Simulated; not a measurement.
## Geometry relaxation, with input and output: C$_{2}$H$_{3}$F$_{2}$Si (charge +1)

System: C$_{2}$H$_{3}$F$_{2}$Si, charge +1.
Method: r2SCAN/def2-SVP, RKS.

The geometry comes from this level: PBE0-D4/def2-TZVP. Figures and captions count atoms from 1; the log counts them from 0 in places.

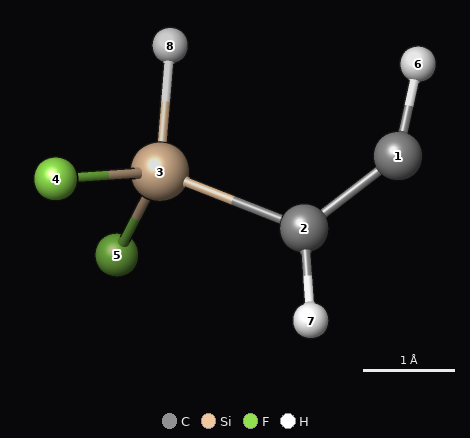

The structure as given in the input (ball-and-stick view, seen at a tilt; atoms are numbered from 1 in the order of the input). Bond lengths as drawn: C–C 1.31 Å, C–H 1.08 to 1.09 Å, C–Si 1.85 Å, F–Si 1.59 Å and H–Si 1.47 Å.

### Summary

- outcome: converged
- total energy: −566.451033 hartree
- basis functions: 89
- largest force: 0.005 eV/Å
- SCF solution under orbital rotations: stable
- hardware: 1 thread of Arm Neoverse V2, 24 GiB of memory available, shared host
- wall time: 82 s
- peak memory: 0.14 GiB

### Input file
```yaml
crystal:
  periodic: [false, false, false]
  atoms:
    - {symbol: C, position_ang: [0.855200, 0.475100, 1.494400]}
    - {symbol: C, position_ang: [0.948700, 0.119800, 0.241900]}
    - {symbol: Si, position_ang: [-0.602400, -0.240700, -0.691900]}
    - {symbol: F, position_ang: [-0.572000, -1.723000, -1.260300]}
    - {symbol: F, position_ang: [-0.719900, 0.713400, -1.955600]}
    - {symbol: H, position_ang: [0.063700, 0.635800, 2.215100]}
    - {symbol: H, position_ang: [1.921500, 0.036900, -0.245900]}
    - {symbol: H, position_ang: [-1.802600, -0.074200, 0.146400]}
basis:
  gaussian:
    orbitals: def2-SVP
total_charge: 1
hamiltonian:
  xc: {name: r2SCAN}
relax: {}
```

Command:
```bash
dft run run.yaml --threads 1 --pin off --max-ram 3480MiB --events-out events.jsonl --progress --plain --runs-dir runs
```

### Log
```
The last accepted step is kept in runs//last_step.txt (removed where the run ends without a failure and the disk answers)
Functional definition: r2SCAN
  name "r2SCAN"
  parameter k0 = 0.174
  parameter k1 = 0.065
  parameter a1 = 4.9479
  exchange = r2scan_x(k0 = k0, k1 = k1, a1 = a1)
  correlation = r2scan_c
982 factors; their error is unknown
mean field evaluation 1: about -15399.5589 eV, gradient 8.5e1 eV
mean field evaluation 2: about -15294.3059 eV, gradient 2.2e2 eV
mean field evaluation 4: about -15412.3422 eV, gradient 1.2e1 eV
mean field evaluation 8: about -15412.7296 eV, gradient 1.1e-1 eV
mean field evaluation 16: about -15412.6653 eV, gradient 1.1e-3 eV
mean field -15412.66528279 eV, -566.4050020626 hartree, gradient 2.6e-5 eV, S^2 0.000000; 0 other end points of the search recorded, 0 dependent functions left out
the calculation of the forces begins
reference -15412.66529070 eV, -566.4050023536 hartree; 23, 23 occupied and 66, 66 virtual orbitals, 982 factors
relax step   1: F+E_penalty+E_count = -15412.66528279 eV  Δ(F+E_penalty+E_count) = +0.000e0 eV  max|allowed force component| = 4.660e0 eV/Å  Δτ_max = 0.0000 Å  (29 SCF iters, accepted)
these checks for a lower state are left out or cut short: starts, cluster_reference, orbital_swaps, neighbouring_geometries, increment
982 factors; their error is unknown
mean field -15413.39583664 eV, -566.4318494216 hartree, gradient 1.5e-5 eV, S^2 0.000000; 0 other end points of the search recorded, 0 dependent functions left out
[... from here on the field's lines of each further geometry are left out, up to the last ...]
relax step   2: F+E_penalty+E_count = -15413.39583664 eV  Δ(F+E_penalty+E_count) = -7.306e-1 eV  max|allowed force component| = 2.623e0 eV/Å  Δτ_max = 0.1908 Å  (37 SCF iters, accepted)
relax step   3: F+E_penalty+E_count = -15413.76075436 eV  Δ(F+E_penalty+E_count) = -3.649e-1 eV  max|allowed force component| = 1.379e0 eV/Å  Δτ_max = 0.1977 Å  (37 SCF iters, accepted)
relax step   4: F+E_penalty+E_count = -15413.83820628 eV  Δ(F+E_penalty+E_count) = -7.745e-2 eV  max|allowed force component| = 7.339e-1 eV/Å  Δτ_max = 0.0854 Å  (31 SCF iters, accepted)
relax step   5: F+E_penalty+E_count = -15413.86007554 eV  Δ(F+E_penalty+E_count) = -2.187e-2 eV  max|allowed force component| = 5.886e-1 eV/Å  Δτ_max = 0.0831 Å  (31 SCF iters, accepted)
relax step   6: F+E_penalty+E_count = -15413.87933654 eV  Δ(F+E_penalty+E_count) = -1.926e-2 eV  max|allowed force component| = 4.191e-1 eV/Å  Δτ_max = 0.0502 Å  (31 SCF iters, accepted)
relax step   7: F+E_penalty+E_count = -15413.88776385 eV  Δ(F+E_penalty+E_count) = -8.427e-3 eV  max|allowed force component| = 4.342e-1 eV/Å  Δτ_max = 0.0677 Å  (30 SCF iters, accepted)
relax step   8: F+E_penalty+E_count = -15413.89540064 eV  Δ(F+E_penalty+E_count) = -7.637e-3 eV  max|allowed force component| = 7.918e-1 eV/Å  Δτ_max = 0.1883 Å  (29 SCF iters, accepted)
relax step   9: F+E_penalty+E_count = -15413.90272912 eV  Δ(F+E_penalty+E_count) = -7.328e-3 eV  max|allowed force component| = 2.546e-1 eV/Å  Δτ_max = 0.0206 Å  (30 SCF iters, accepted)
relax step  10: F+E_penalty+E_count = -15413.90949444 eV  Δ(F+E_penalty+E_count) = -6.765e-3 eV  max|allowed force component| = 2.259e-1 eV/Å  Δτ_max = 0.0895 Å  (29 SCF iters, accepted)
relax step  11: F+E_penalty+E_count = -15413.91536028 eV  Δ(F+E_penalty+E_count) = -5.866e-3 eV  max|allowed force component| = 5.863e-2 eV/Å  Δτ_max = 0.0605 Å  (29 SCF iters, accepted)
relax step  12: F+E_penalty+E_count = -15413.89190071 eV  Δ(F+E_penalty+E_count) = +2.346e-2 eV  max|allowed force component| = 1.206e0 eV/Å  Δτ_max = 0.1981 Å  (35 SCF iters, rejected (line search))
relax step  13: F+E_penalty+E_count = -15413.91698400 eV  Δ(F+E_penalty+E_count) = -1.624e-3 eV  max|allowed force component| = 7.925e-2 eV/Å  Δτ_max = 0.0334 Å  (29 SCF iters, accepted)
relax step  14: F+E_penalty+E_count = -15413.91774970 eV  Δ(F+E_penalty+E_count) = -7.657e-4 eV  max|allowed force component| = 1.308e-2 eV/Å  Δτ_max = 0.0294 Å  (29 SCF iters, accepted)
relax step  15: F+E_penalty+E_count = -15413.91784125 eV  Δ(F+E_penalty+E_count) = -9.155e-5 eV  max|allowed force component| = 1.212e-2 eV/Å  Δτ_max = 0.0101 Å  (30 SCF iters, accepted)
the calculation of the forces begins
reference -15413.91785557 eV, -566.4510332633 hartree; 23, 23 occupied and 66, 66 virtual orbitals, 982 factors
relax step  16: F+E_penalty+E_count = -15413.91784758 eV  Δ(F+E_penalty+E_count) = -6.332e-6 eV  max|allowed force component| = 4.929e-3 eV/Å  Δτ_max = 0.0033 Å  (31 SCF iters, accepted)
982 factors; their error is unknown
mean field evaluation 128: about -15413.9735 eV, gradient 1.1e-1 eV
```

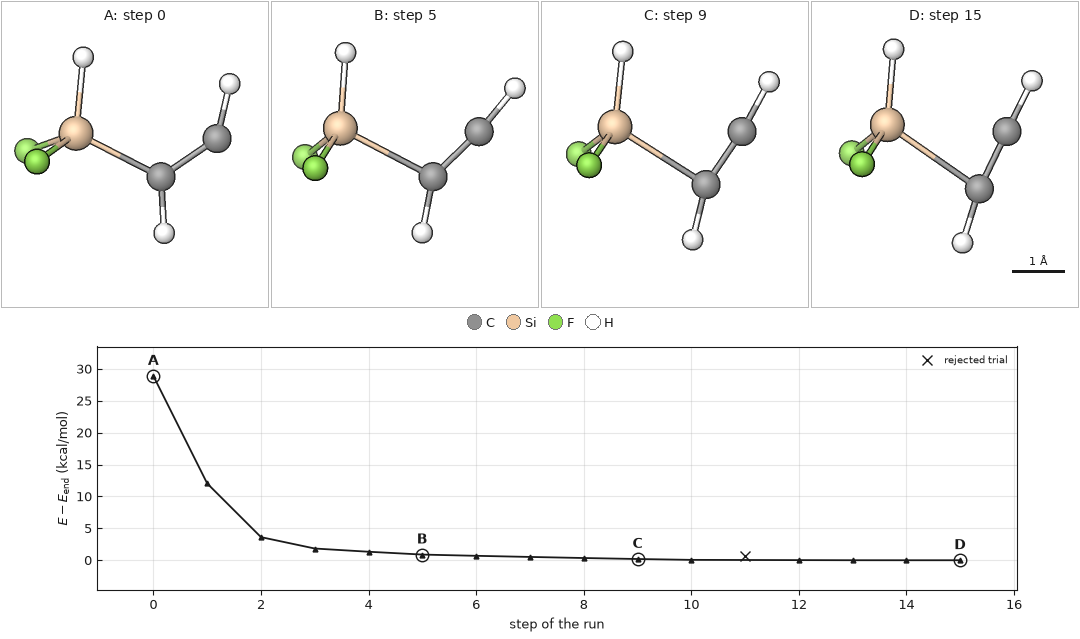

Frames of the relaxation (ball-and-stick view, seen on its broad side) above the curves, on which the letters mark them (the first geometry is step 0 here and step 1 in the log).

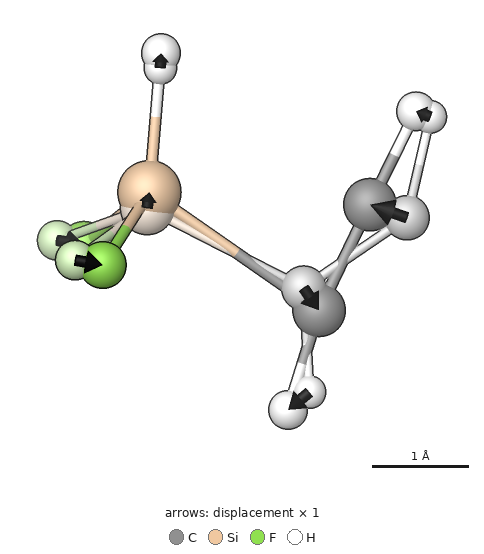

Start (faint) and end (solid) with the displacements as black arrows, at true length (ball-and-stick view, seen on its broad side). The two geometries are laid on each other by the best rigid fit. After 15 geometry steps the energy has fallen by 28.9 kcal/mol. The largest force component goes from 4.7 to 0.0049 eV/Å. The line search rejected the trial step at point 11 (counted from 0) and went back. The atom that moves furthest after the best rigid fit is C1 (0.41 Å). By element the largest moves are C 0.41 Å, F 0.29 Å, H 0.29 Å, Si 0.17 Å. Among the contacts that change: C2–Si3 1.846 → 2.171 Å, C1–C2 1.305 → 1.225 Å, Si3–H8 1.473 → 1.461 Å, C1–H6 1.082 → 1.088 Å. Among the angles that change: C1–C2–H7 120.9° → 171.5°, C2–C1–H6 137.0° → 179.4°, C1–C2–Si3 118.6° → 80.7°. (Atoms are counted from 1 in the order of the input.)

```
mean field -15413.91784758 eV, -566.4510329699 hartree, gradient 1.5e-5 eV, S^2 0.000000; 1 other end points of the search recorded, 0 dependent functions left out
the calculation of the forces begins
reference -15413.91785557 eV, -566.4510332633 hartree; 23, 23 occupied and 66, 66 virtual orbitals, 982 factors
Total energy: -15413.91785557 eV, -566.4510332633 hartree
Atom 0 at     0.549343     0.382878     1.239350 Å, force    -0.004929    -0.000200     0.000313 eV/Å
Atom 1 at     1.232384     0.140898     0.251764 Å, force    -0.001545    -0.001403    -0.004559 eV/Å
Atom 2 at    -0.737425    -0.218485    -0.586129 Å, force    -0.001870    -0.000708    -0.002051 eV/Å
Atom 3 at    -0.393296    -1.698780    -1.031168 Å, force     0.001370    -0.000882     0.002987 eV/Å
Atom 4 at    -0.545899     0.830442    -1.756958 Å, force     0.001143     0.002474     0.002061 eV/Å
Atom 5 at    -0.048061     0.599998     2.122251 Å, force     0.000951     0.000218     0.000537 eV/Å
Atom 6 at     1.966857    -0.040079    -0.533998 Å, force     0.000547     0.000139     0.000404 eV/Å
Atom 7 at    -1.931703    -0.053772     0.238988 Å, force     0.004332     0.000362     0.000308 eV/Å
Dipole moment:     0.190110     0.268902     0.897122 e Å
```

### Trajectory as extended XYZ (Å, eV, eV/Å), 13 of the 16 frames kept, from step=1 to step=16
```
8
Properties=species:S:1:pos:R:3:forces:R:3 step=1 energy=-15412.66528
C     0.8552    0.4751    1.4944   -2.3706  -1.4826  -4.6597
C     0.9487    0.1198    0.2419    3.0785   1.5063   4.5944
Si   -0.6024   -0.2407   -0.6919   -3.5150  -0.6149  -1.4028
F    -0.5720   -1.7230   -1.2603    0.6919  -0.2419   0.2973
F    -0.7199    0.7134   -1.9556    0.6505   0.4387   0.1012
H     0.0637    0.6358    2.2151    0.6939   0.5511   1.7714
H     1.9215    0.0369   -0.2459    0.4331  -0.2361  -0.9086
H    -1.8026   -0.0742    0.1464    0.3379   0.0793   0.2068
8
Properties=species:S:1:pos:R:3:forces:R:3 step=2 energy=-15413.39584
C     0.8080    0.4635    1.4636   -2.6233  -0.3766  -0.7628
C     0.9113    0.1192    0.2472    2.4252   0.6650   1.8064
Si   -0.6833   -0.2530   -0.7178   -1.5916  -0.5065  -1.4319
F    -0.4871   -1.7381   -1.2736    0.2016   0.2381   0.4487
F    -0.6369    0.7283   -1.9778    0.2127   0.0587   0.4988
H     0.1718    0.6850    2.3645    1.4336   0.0405  -0.1567
H     1.8737    0.0195   -0.2970   -0.1999  -0.1276  -0.4018
H    -1.8653   -0.0813    0.1350    0.1418   0.0084  -0.0007
8
Properties=species:S:1:pos:R:3:forces:R:3 step=3 energy=-15413.76075
C     0.7146    0.4537    1.4490   -1.1200   0.3290   1.3787
C     0.8970    0.1222    0.2604    1.0020   0.1061   0.1606
Si   -0.7596   -0.2712   -0.7652    0.2952  -0.2575  -0.9610
F    -0.4195   -1.7566   -1.2621   -0.2167   0.5199   0.3401
F    -0.5723    0.7571   -1.9802   -0.1677  -0.2828   0.5686
H     0.3238    0.7281    2.4834    0.7496  -0.3424  -1.3470
H     1.8345    0.0070   -0.3327   -0.4229  -0.0414  -0.0574
H    -1.9262   -0.0973    0.0917   -0.1195  -0.0309  -0.0827
8
Properties=species:S:1:pos:R:3:forces:R:3 step=5 energy=-15413.86008
C     0.6731    0.4490    1.4425   -0.1561   0.1314   0.4880
C     0.9398    0.1290    0.2745    0.4012   0.0542   0.1048
Si   -0.7325   -0.2612   -0.7361   -0.3113  -0.1871  -0.5886
F    -0.4014   -1.7451   -1.2111   -0.0268   0.2114   0.1699
F    -0.5542    0.7756   -1.9322   -0.0084  -0.0917   0.2566
H     0.3192    0.7179    2.4507    0.1010  -0.1101  -0.4024
H     1.7985   -0.0138   -0.4012   -0.0365  -0.0136  -0.0393
H    -1.9503   -0.1082    0.0570    0.0369   0.0055   0.0110
8
Properties=species:S:1:pos:R:3:forces:R:3 step=6 energy=-15413.87934
C     0.6636    0.4460    1.4342    0.1509  -0.1113  -0.4191
C     0.9677    0.1310    0.2737    0.1526   0.0855   0.2723
Si   -0.7433   -0.2613   -0.7346   -0.0952  -0.0214  -0.0544
F    -0.3862   -1.7415   -1.1783   -0.0410   0.0050   0.0083
F    -0.5398    0.7910   -1.9035   -0.0405  -0.0042   0.0105
H     0.2862    0.7050    2.4151   -0.1364   0.0547   0.2177
H     1.7979   -0.0224   -0.4311   -0.0087  -0.0009  -0.0051
H    -1.9539   -0.1048    0.0686    0.0182  -0.0074  -0.0301
8
Properties=species:S:1:pos:R:3:forces:R:3 step=7 energy=-15413.88776
C     0.6534    0.4404    1.4177    0.1842  -0.1140  -0.4342
C     1.0156    0.1333    0.2741    0.0046   0.0471   0.1495
Si   -0.7344   -0.2567   -0.7199   -0.1639   0.0153   0.0944
F    -0.4038   -1.7407   -1.1607    0.0590  -0.0533  -0.0253
F    -0.5567    0.7972   -1.8876    0.0538   0.0389  -0.0522
H     0.2291    0.6919    2.3812   -0.1477   0.0501   0.2078
H     1.8304   -0.0234   -0.4463   -0.0077   0.0047   0.0251
H    -1.9413   -0.0988    0.0855    0.0178   0.0112   0.0350
8
Properties=species:S:1:pos:R:3:forces:R:3 step=9 energy=-15413.90273
C     0.6196    0.4202    1.3559    0.0245  -0.0541  -0.1914
C     1.0948    0.1309    0.2528   -0.0294   0.0831   0.2546
Si   -0.7276   -0.2430   -0.6727   -0.0894   0.0353   0.1522
F    -0.4051   -1.7290   -1.1083    0.0489  -0.0821  -0.0637
F    -0.5570    0.8141   -1.8368    0.0420   0.0422  -0.0999
H     0.0952    0.6564    2.2853    0.0605  -0.0388  -0.1380
H     1.8890   -0.0295   -0.4868   -0.0497   0.0025   0.0429
H    -1.9168   -0.0770    0.1547   -0.0073   0.0119   0.0433
8
Properties=species:S:1:pos:R:3:forces:R:3 step=10 energy=-15413.90949
C     0.5979    0.4094    1.3204    0.0003  -0.0462  -0.1552
C     1.1282    0.1328    0.2430    0.0501   0.0635   0.2259
Si   -0.7247   -0.2345   -0.6452   -0.0621   0.0134   0.0572
F    -0.4018   -1.7203   -1.0865    0.0090  -0.0318  -0.0326
F    -0.5552    0.8184   -1.8155    0.0060   0.0105  -0.0452
H     0.0325    0.6337    2.2256    0.0517  -0.0107  -0.0561
H     1.9171   -0.0335   -0.4981   -0.0488   0.0018   0.0064
H    -1.9017   -0.0628    0.2004   -0.0063  -0.0005  -0.0004
8
Properties=species:S:1:pos:R:3:forces:R:3 step=11 energy=-15413.91536
C     0.5749    0.3962    1.2802   -0.0586   0.0116   0.0542
C     1.1837    0.1371    0.2478    0.0066   0.0069   0.0280
Si   -0.7336   -0.2261   -0.6137    0.0181  -0.0046  -0.0206
F    -0.3942   -1.7100   -1.0538   -0.0022   0.0290  -0.0076
F    -0.5471    0.8279   -1.7820    0.0008  -0.0286   0.0084
H    -0.0008    0.6184    2.1774   -0.0018  -0.0110  -0.0399
H     1.9382   -0.0379   -0.5197    0.0245  -0.0139  -0.0566
H    -1.9290   -0.0624    0.2079    0.0126   0.0106   0.0342
8
Properties=species:S:1:pos:R:3:forces:R:3 step=12 energy=-15413.89190 accepted=F
C     0.5164    0.3644    1.1859    0.9068  -0.2419  -1.0265
C     1.2959    0.1401    0.2485   -1.0033   0.3111   1.2058
Si   -0.7308   -0.2061   -0.5419   -0.1151  -0.0766  -0.2431
F    -0.3924   -1.6889   -0.9938   -0.0211   0.1069   0.0272
F    -0.5423    0.8414   -1.7189   -0.0099  -0.0788   0.0819
H    -0.1326    0.5723    2.0368    0.1641   0.0138   0.0400
H     2.0012   -0.0408   -0.5592    0.1229  -0.0174  -0.0344
H    -1.9232   -0.0393    0.2868   -0.0443  -0.0172  -0.0510
8
Properties=species:S:1:pos:R:3:forces:R:3 step=13 energy=-15413.91698
C     0.5650    0.3917    1.2673    0.0183  -0.0213  -0.0758
C     1.2019    0.1380    0.2498   -0.0529   0.0230   0.0793
Si   -0.7342   -0.2238   -0.6053    0.0326   0.0006  -0.0046
F    -0.3958   -1.7065   -1.0497   -0.0068   0.0295   0.0073
F    -0.5482    0.8267   -1.7768   -0.0035  -0.0220   0.0227
H    -0.0248    0.6109    2.1554    0.0044  -0.0045  -0.0149
H     1.9502   -0.0378   -0.5246    0.0034  -0.0058  -0.0143
H    -1.9218   -0.0561    0.2280    0.0044   0.0004   0.0004
8
Properties=species:S:1:pos:R:3:forces:R:3 step=15 energy=-15413.91784
C     0.5501    0.3834    1.2412   -0.0048   0.0001   0.0014
C     1.2292    0.1405    0.2510    0.0023  -0.0003  -0.0015
Si   -0.7370   -0.2190   -0.5881    0.0023   0.0036   0.0121
F    -0.3926   -1.6998   -1.0312   -0.0016   0.0004  -0.0049
F    -0.5452    0.8313   -1.7576   -0.0014  -0.0032  -0.0039
H    -0.0469    0.6006    2.1244    0.0025  -0.0005  -0.0022
H     1.9646   -0.0402   -0.5341   -0.0003   0.0005   0.0018
H    -1.9300   -0.0538    0.2385    0.0010  -0.0007  -0.0028
8
Properties=species:S:1:pos:R:3:forces:R:3 step=16 energy=-15413.91785
C     0.5493    0.3829    1.2393   -0.0049  -0.0002   0.0003
C     1.2324    0.1409    0.2518   -0.0015  -0.0014  -0.0046
Si   -0.7374   -0.2185   -0.5861   -0.0019  -0.0007  -0.0021
F    -0.3933   -1.6988   -1.0312    0.0014  -0.0009   0.0030
F    -0.5459    0.8304   -1.7570    0.0011   0.0025   0.0021
H    -0.0481    0.6000    2.1223    0.0010   0.0002   0.0005
H     1.9669   -0.0401   -0.5340    0.0005   0.0001   0.0004
H    -1.9317   -0.0538    0.2390    0.0043   0.0004   0.0003
```

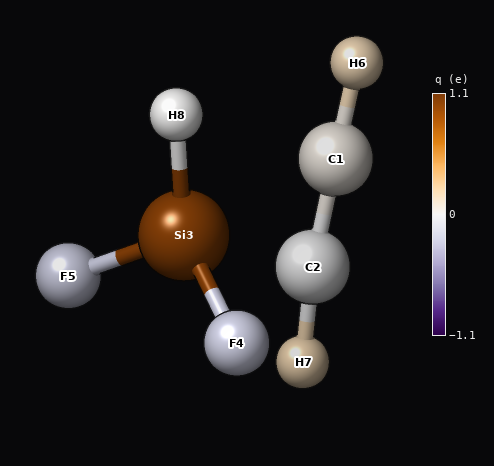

Mulliken charges, as the colour of each atom (ball-and-stick view, seen at a tilt; atoms are numbered from 1 in the order of the input). By element: C 0.00 to +0.04, Si +1.05, F −0.24 and H 0.00 to +0.21 e.
